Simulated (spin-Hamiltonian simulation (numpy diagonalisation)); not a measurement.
# Zero-field µSR signal of a muon near ¹⁹F

Without an applied field, a muon's spin precesses in the fields of nearby nuclear moments. The curve is computed for a muon at rest with two ¹⁹F nuclei at 1.28 Å, 172° apart, and a third at 2.08 Å, averaged over a powder.

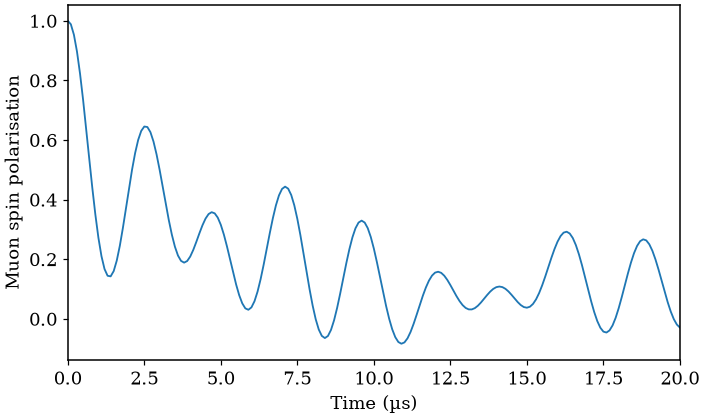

The polarisation first falls to 0.14 at 1.4 µs. The beat pattern contains several frequencies, the strongest near 0.43 MHz. They scale with the dipolar frequency (μ₀/4π) h γ_μ γ_n / r³, 0.172 MHz for the nearest ¹⁹F nuclei, and so with 1/r³: the signal measures the distance to them.
